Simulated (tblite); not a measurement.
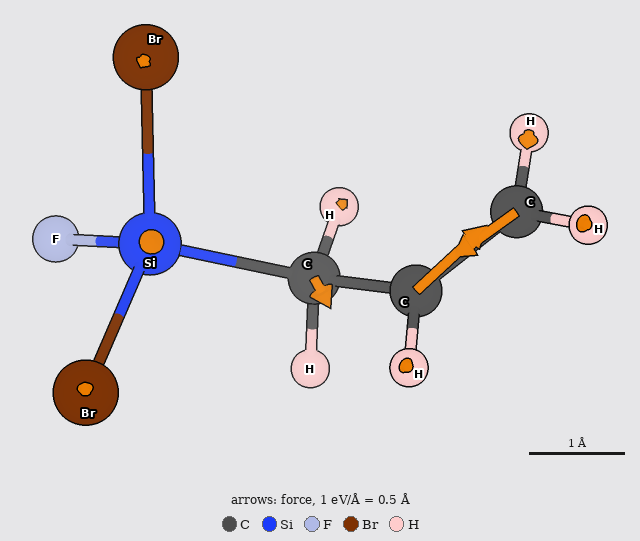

Starting geometry of C3H5Br2FSi with the computed forces as orange arrows. Style: ball-and-stick. Shown at a tilt.

Theory: tblite, GFN2-xTB geometry optimisation, gas phase. 

Is this structure relaxed? If not, where do the atoms go?

Answer. It isn't relaxed: the largest force vector, on a C atom, is 2.08 eV/Å. The final displacements have little in common with the starting forces (cosine between the two patterns 0.14). An H atom moves most after the best rigid fit: 0.32 Å. Largest moves by element: H 0.32 Å, Br 0.22 Å, C 0.17 Å, F 0.15 Å, Si 0.12 Å. Some distances before and after: C–C 1.356 → 1.320 Å, Br–Si 2.220 → 2.198 Å, C–Si 1.873 → 1.888 Å, C–H 1.102 → 1.092 Å. Bond angles that change, for instance: C–C–Si 117.2° → 110.8°, F–Si–Br 109.2° → 105.4°, C–C–H 118.5° → 115.4°. The energy falls by 0.111 eV in 64 geometry steps. Cost: 0.83 s on 1 thread of Arm Neoverse N1, on a shared host.
